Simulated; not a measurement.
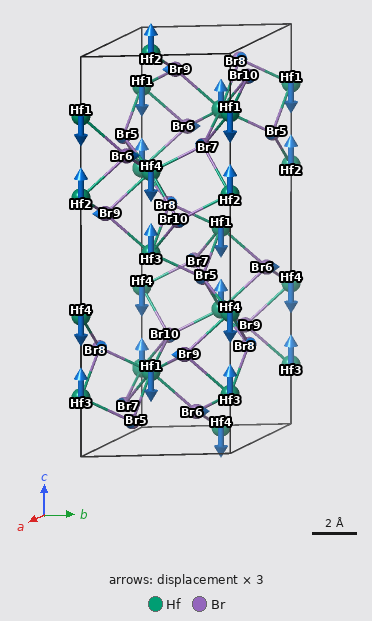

A relaxation of a crystal of Hf2Br3 (built on the corundum_167 type) (coarse preliminary run). The starting structure is drawn; blue arrows show the displacements (the part carried along by the change of the cell is left out), 3 times their true length.

A ball-and-stick model of the conventional cell (3 times the calculation's cell), seen slightly off an axis. Lengths and directions refer to the drawn axes.

Case: corundum type (R-3c, No. 167).

The calculation used an electronic-structure code, DFT PBE, scalar-relativistic, plane waves, PAW.

Input
```yaml
crystal:
  lattice:
    - [3.4583571189, 1.9966834135, 6.2947292999]
    - [-3.4583571189, 1.9966834135, 6.2947292999]
    - [0.0, -3.9933668271, 6.2947292999]
  atoms:
    - { symbol: Hf, position: [0.85218, 0.85218, 0.85218] }
    - { symbol: Hf, position: [0.64782, 0.64782, 0.64782] }
    - { symbol: Hf, position: [0.14782, 0.14782, 0.14782] }
    - { symbol: Hf, position: [0.35218, 0.35218, 0.35218] }
    - { symbol: Br, position: [0.05625, 0.44375, 0.75] }
    - { symbol: Br, position: [0.75, 0.05625, 0.44375] }
    - { symbol: Br, position: [0.44375, 0.75, 0.05625] }
    - { symbol: Br, position: [0.94375, 0.55625, 0.25] }
    - { symbol: Br, position: [0.25, 0.94375, 0.55625] }
    - { symbol: Br, position: [0.55625, 0.25, 0.94375] }
basis:
  ecutwfc: 420
kpoints:
  mp_grid: { grid: [3, 3, 3] }
hamiltonian:
  xc: pbe
scf:
  occupations: { method: gaussian, width: 0.1 }
  lower_state_search: "off"
output:
  forces: true
  stress: true
  eigenvalues: true
relax:
  adjacent_minimum: "off"
  f_tol: 0.04
  max_steps: 70
  cell: { stress_tol: 0.4 }
```

Run as
```bash
dft run input.yaml --threads 1 --pin off --max-ram 2560MiB --backend cpu --events-out ev --progress --plain --runs-dir out
```

What did the optimiser do to the structure, and how much energy did it gain?

Over 10 accepted moves (13 points after the start) the energy falls by 4.115 eV per cell of the calculation. Largest force component: 1.4 eV/Å at the start, 0.00093 eV/Å at the end. The pressure goes from −2.15 to 0.05 GPa. The line search rejected the trial step at point 8 of the run, counted from 0. The SCF was repeated twice at an unchanged geometry on a basis and grid sized afresh for the cell, which shifted the energy by 30.9 meV per cell of the calculation at most. The largest moves relative to the cell, 0.48 Å, are those of Hf1, Hf2, Hf3 and Hf4. Hf3 goes along +c. Largest moves by element: Hf 0.48 Å, Br 0.21 Å. The drawn cell changes as follows: a = b 6.917 → 5.953 Å (−13.9 %), c 18.884 → 22.869 Å (+21.1 %); the volume changes by −10.3 %. Near-neighbour distances that change, for instance: Hf1–Hf3 4.056 → 3.438 Å, Hf1–Br5 2.865 → 2.749 Å, Hf1–Br10 2.695 → 2.771 Å. Among the angles between lasting bonds that change: Br5–Hf3–Br6 101.2° → 75.7°, Hf1–Br10–Hf2 120.4° → 140.0°, Hf1–Br10–Hf3 93.6° → 77.1°. The space group stays R-3c (No. 167).

Cost: the PBE cell relaxation behind this (10 atoms in its input) took 3.7 min of wall time on one thread of Arm Neoverse V1, with a peak memory of 0.62 GiB. The host was shared, and the program was a development build.
